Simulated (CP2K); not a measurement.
**C7H9N (3,4-Dimethylpyridine): GFN1-xTB**

What is the vertical electron affinity of C7H9N (3,4-Dimethylpyridine) at GFN1-xTB? 

The calculation is run with CP2K 2026.2.

2 further runs of the same task are left out: 1 that didn't finish, 1 set aside as unsound or not needed.

## 1. The molecule

C7H9N has 17 atoms, charge 0, and is taken as a singlet. As SMILES, `Cc1ccncc1C`. The coordinates come from a GFN2-xTB relaxation.

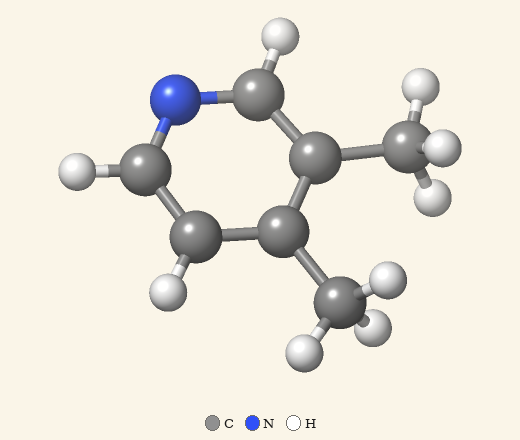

The structure, seen from a chosen angle (carbon grey, nitrogen blue, hydrogen white).

## 2. The energy at GFN1-xTB

Contents of gas.inp:

```
&global
  project_name gas
  run_type ENERGY
  print_level MEDIUM
&end global

&force_eval
  method QS
  &dft
    &qs
      method XTB
      eps_default 1.0E-10
      &xtb
        gfn_type TBLITE
        &tblite
          method GFN1
        &end tblite
        check_atomic_charges F
      &end xtb
    &end qs
    &poisson
      periodic NONE
      poisson_solver ANALYTIC
    &end poisson
    &scf
      scf_guess ATOMIC
      eps_scf 1.0E-06
      max_scf 150
      added_mos 4
      &diagonalization
        algorithm STANDARD
      &end diagonalization
      &mixing
        method DIRECT_P_MIXING
        alpha 0.4
      &end mixing
    &end scf
    &print
      &moments
        periodic F
        reference COM
        max_moment 1
      &end moments
      &mo ON
        energies T
        occupation_numbers T
        ndigits 6
        &each
          qs_scf 0
        &end each
        add_last NUMERIC
      &end mo
      &hirshfeld OFF
      &end hirshfeld
    &end print
  &end dft
  &subsys
    &cell
      abc 15.1 14.9 13.1
      periodic NONE
    &end cell
    &coord
      C      0.796230    -1.773760     0.140800
      C      0.547840    -0.323350    -0.127280
      C      1.528980     0.479230    -0.695710
      C      1.259850     1.817770    -0.926520
      N      0.102170     2.382630    -0.631810
      C     -0.831990     1.621700    -0.089720
      C     -0.679280     0.269110     0.189960
      C     -1.791130    -0.519660     0.805110
      H      0.727860    -1.978830     1.209210
      H      1.783090    -2.067980    -0.207200
      H      0.049500    -2.387550    -0.361550
      H      2.491350     0.063870    -0.956230
      H      2.000890     2.471080    -1.368280
      H     -1.764880     2.124360     0.135770
      H     -2.645000     0.119990     1.012800
      H     -2.110010    -1.317430     0.133920
      H     -1.465470    -0.981190     1.736730
    &end coord
    &topology
      &center_coordinates
      &end center_coordinates
    &end topology
  &end subsys
&end force_eval
```

Started as:

```
$ OMP_NUM_THREADS=1 cp2k.psmp gas.inp > gas.out
```

Log, shortened:

```text
CP2K| version string:                                       CP2K version 2026.2
[...]
 GLOBAL| Method name                                                        CP2K
[...]
 GLOBAL| Run type                                                         ENERGY
[...]
                             - Atoms:                                         17
[...]
                             - Spherical basis functions:                     50
[...]
 Number of electrons:                                                         42
[...]
  *** SCF run converged in    11 steps ***
[...]
  Fermi energy:                                                -0.30183393782995
[...]
 TB_DIPOLE| Moment [Debye]         -0.03694297      -1.97119528       0.50654805
 TB_DIPOLE| Derivative [a.u.]       0.00000000       0.00000000       0.00000000
[...]
 ENERGY| Total FORCE_EVAL ( QS ) energy [hartree]            -22.832265280380994
[...]
```

Wall time 0.42 s (1 thread of Arm Neoverse N1, shared host); peak memory 0.14 GiB.

## 3. The doublet anion

Contents of calc.inp:

```
&FORCE_EVAL
   METHOD QS
   &DFT
      CHARGE -1
      MULTIPLICITY 2
      UNRESTRICTED_KOHN_SHAM T
      &QS
         METHOD XTB
         EPS_DEFAULT 1.0E-10
         &XTB
            GFN_TYPE TBLITE
            &TBLITE
               METHOD GFN1
            &END
            CHECK_ATOMIC_CHARGES F
         &END
      &END
      &POISSON
         PERIODIC NONE
         POISSON_SOLVER ANALYTIC
      &END
      &SCF
         SCF_GUESS ATOMIC
         EPS_SCF 1.0E-06
         MAX_SCF 150
         ADDED_MOS 2
         &DIAGONALIZATION
            ALGORITHM STANDARD
         &END
         &MIXING
            METHOD DIRECT_P_MIXING
            ALPHA 0.4
         &END
         &SMEAR ON
            METHOD FERMI_DIRAC
            ELECTRONIC_TEMPERATURE [K] 300
         &END
      &END
      &PRINT
         &MOMENTS
            PERIODIC F
            REFERENCE COM
            MAX_MOMENT 1
         &END
         &MO ON
            ENERGIES T
            OCCUPATION_NUMBERS T
            NDIGITS 6
            &EACH
               QS_SCF 0
            &END
            ADD_LAST NUMERIC
         &END
         &HIRSHFELD OFF
         &END
      &END
   &END
   &SUBSYS
      &CELL
         ABC 15.1 14.9 13.1
         PERIODIC NONE
      &END
      &COORD
         C      0.796230    -1.773760     0.140800
         C      0.547840    -0.323350    -0.127280
         C      1.528980     0.479230    -0.695710
         C      1.259850     1.817770    -0.926520
         N      0.102170     2.382630    -0.631810
         C     -0.831990     1.621700    -0.089720
         C     -0.679280     0.269110     0.189960
         C     -1.791130    -0.519660     0.805110
         H      0.727860    -1.978830     1.209210
         H      1.783090    -2.067980    -0.207200
         H      0.049500    -2.387550    -0.361550
         H      2.491350     0.063870    -0.956230
         H      2.000890     2.471080    -1.368280
         H     -1.764880     2.124360     0.135770
         H     -2.645000     0.119990     1.012800
         H     -2.110010    -1.317430     0.133920
         H     -1.465470    -0.981190     1.736730
      &END
      &TOPOLOGY
         &CENTER_COORDINATES
         &END
      &END
   &END
&END

&GLOBAL
   PROJECT_NAME calc
   RUN_TYPE ENERGY
   PRINT_LEVEL MEDIUM
&END
```

Started as:

```
$ OMP_NUM_THREADS=1 cp2k.psmp calc.inp > calc.out
```

Log, shortened:

```text
CP2K| version string:                                       CP2K version 2026.2
[...]
 GLOBAL| Method name                                                        CP2K
[...]
 GLOBAL| Run type                                                         ENERGY
[...]
                             - Atoms:                                         17
[...]
                             - Spherical basis functions:                     50
[...]
 Number of electrons:                                                         22
[...]
  *** SCF run converged in    17 steps ***
[...]
  Fermi energy:                                                -0.04339692797424
[...]
 TB_DIPOLE| Moment [Debye]         -0.65431093      -2.46257528       0.85858076
 TB_DIPOLE| Derivative [a.u.]       0.00000000       0.00000000       0.00000000
[...]
 ENERGY| Total FORCE_EVAL ( QS ) energy [hartree]            -22.991014996595499
[...]
```

Run time: 0.5 s. Hardware: 1 thread of Arm Neoverse N1, shared host; peak memory 0.14 GiB.

## 4. Results

Level: GFN1-xTB.

```
                                                quantity         value
                             singlet C7H9N: total energy  -22.83227 Eh
singlet C7H9N: dipole moment (from atomic charges alone)        2.04 D
                              singlet C7H9N: HOMO energy     -11.15 eV
                              singlet C7H9N: LUMO energy      -7.34 eV
                            singlet C7H9N: HOMO–LUMO gap       3.81 eV
                             doublet anion: total energy  -22.99101 Eh
       doublet anion: HOMO energy (highest over α and β)      -1.31 eV
        doublet anion: LUMO energy (lowest over α and β)      -1.05 eV
       vertical electron affinity (to the doublet anion)      4.320 eV
```

**Reading.** At fixed nuclei the extra electron is bound by 4.32 eV (417 kJ/mol). A minimal valence basis can't be trusted even for the sign of an electron affinity. No empirical shift is applied, and without it xTB methods put this difference several eV too high. The dipole (singlet C7H9N) comes from point charges on the atoms alone, without atomic dipoles, so it is partial.
